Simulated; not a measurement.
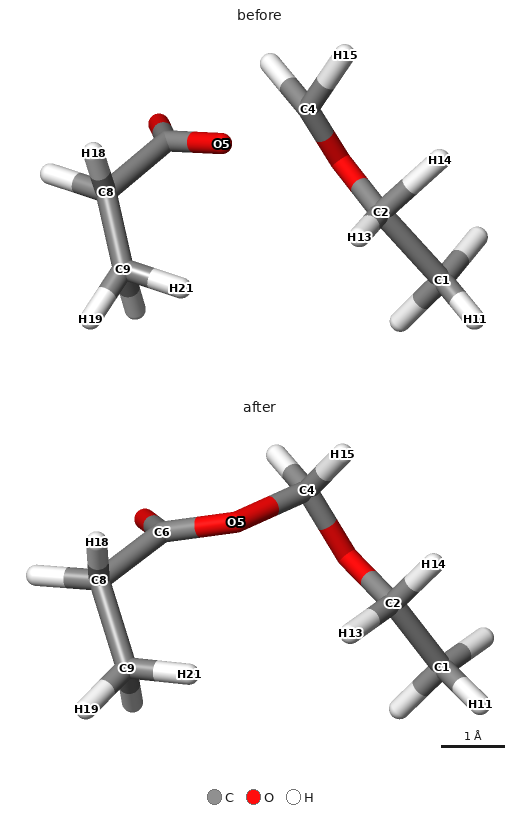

The structure of C6H12O3 before (top) and after (bottom) a relaxation, at one scale.

Style: stick. Shown at a tilt.

Computed with RKS PBE0-d3bjatm/cc-pVTZ-DK.

Input
```yaml
crystal:
  periodic: [false, false, false]
  atoms:
    - {symbol: C, position_ang: [2.233615, 1.326249, -1.796224]}
    - {symbol: C, position_ang: [0.904476, 1.328721, -0.908731]}
    - {symbol: O, position_ang: [-0.214550, 0.769505, -1.534685]}
    - {symbol: C, position_ang: [-1.123864, 1.003982, -0.870377]}
    - {symbol: O, position_ang: [-1.138382, 0.122463, 0.667203]}
    - {symbol: C, position_ang: [-1.650756, -0.917821, 0.310923]}
    - {symbol: O, position_ang: [-2.065233, -1.414406, -0.659583]}
    - {symbol: C, position_ang: [-1.230251, -1.514456, 1.864267]}
    - {symbol: C, position_ang: [-0.002889, -1.782799, 1.993220]}
    - {symbol: H, position_ang: [1.787264, 1.695004, -2.841036]}
    - {symbol: H, position_ang: [3.073495, 1.678631, -1.514216]}
    - {symbol: H, position_ang: [2.462377, 0.238453, -1.952773]}
    - {symbol: H, position_ang: [1.163211, 1.176752, -0.160327]}
    - {symbol: H, position_ang: [0.623225, 2.679270, -0.952323]}
    - {symbol: H, position_ang: [-1.564652, 2.149501, -0.635783]}
    - {symbol: H, position_ang: [-2.124790, 0.461773, -1.451297]}
    - {symbol: H, position_ang: [-1.950103, -2.365528, 1.663767]}
    - {symbol: H, position_ang: [-1.809179, -1.070033, 2.510891]}
    - {symbol: H, position_ang: [0.527038, -2.347086, 2.705847]}
    - {symbol: H, position_ang: [0.570856, -2.289239, 1.262095]}
    - {symbol: H, position_ang: [0.715917, -1.037186, 1.931791]}
basis:
  gaussian: {orbitals: cc-pVTZ-DK, point_charges: [{charge: 0.50, position_ang: [6.047, -0.917, -0.770]}]}
hamiltonian: {xc: {name: PBE0}, dispersion: d3bjatm}
relax: {f_tol: 0.0001, max_steps: 3}
output: {forces: true}
```

Run as
```bash
dft run in.yaml --threads 4 --pin off --events-out ev --progress --plain --max-ram 66560MiB --backend cuda --devices 0, --max-vram 37GiB
```

**What changed between the two?**

The relaxation stopped without meeting its thresholds, so the last structure isn't shown to be converged. The input was poor on purpose: steps. The energy falls by 11.931 eV in 2 geometry steps. Largest force component: 23 eV/Å at the start, 2.8 eV/Å at the end. O5 moves most after the best rigid fit: 0.34 Å. By element the largest moves are O 0.34 Å, H 0.27 Å, C 0.19 Å. Among the contacts that change: C2–H14 1.380 → 1.061 Å, C2–H13 0.806 → 1.102 Å, C4–H16 1.278 → 1.059 Å, C8–C9 1.263 → 1.480 Å. Among the angles between lasting bonds that change: O5–C6–C8 85.9° → 111.8°, C6–C8–H17 86.9° → 108.4°, H20–C9–H21 85.8° → 105.0°. The run took about 15 s of wall time on a shared GPU.

Hardware used: one NVIDIA H100 GPU, with 4 threads of AMD EPYC 7R13. The host and GPU were shared with other jobs. The program was a development build.
